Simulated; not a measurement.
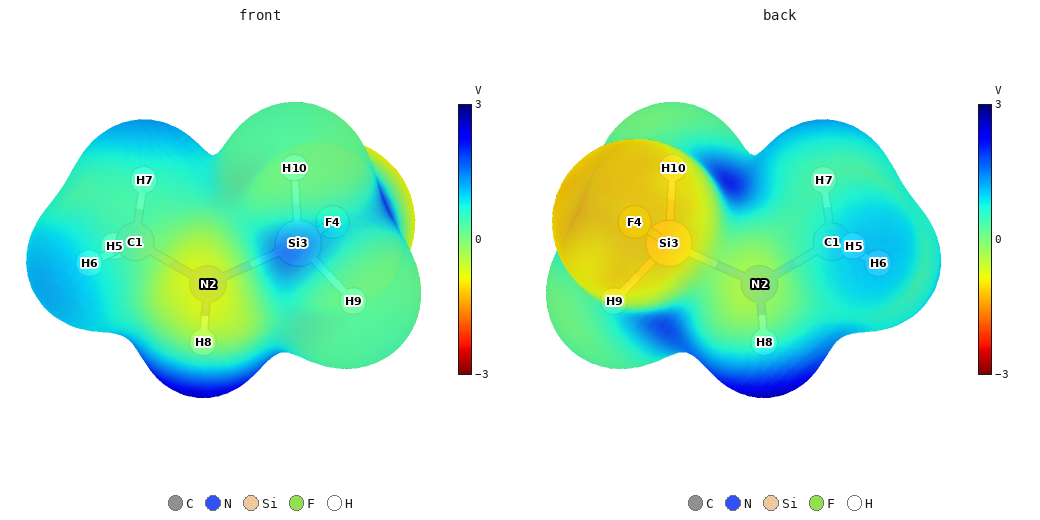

The picture shows: CH6FNSi. The molecular electrostatic potential painted on the density surface at 0.004 e/bohr³, seen from the front and from behind; the colour scale runs from red (negative) to blue (positive).

Geometry: PBE0-D4/def2-TZVP.

Method: RKS PBE0-D4/def2-TZVPP.

```xyz
10

C    -0.8498    0.8572   -0.7091
N    -0.5092   -0.0784    0.3430
Si    1.0258   -0.7404    0.6109
F     1.4449   -1.9043   -0.4134
H    -1.3105    0.3736   -1.5777
H    -1.5320    1.6303   -0.3442
H     0.0558    1.3606   -1.0553
H    -1.3073   -0.5184    0.7725
H     1.0285   -1.3562    1.9568
H     2.0367    0.3247    0.4196
```

Question: Describe the electrostatic potential map.

Answer: The most negative region (about −1.2 V) lies over F4, the most positive (about +2.6 V) over H8.

Run time: a run of the PBE0-D4/def2-TZVPP single point behind this (10 atoms in its input) took 3.2 s on 2 threads of AMD EPYC 7R13. The host was shared with other jobs. The program was a development build.
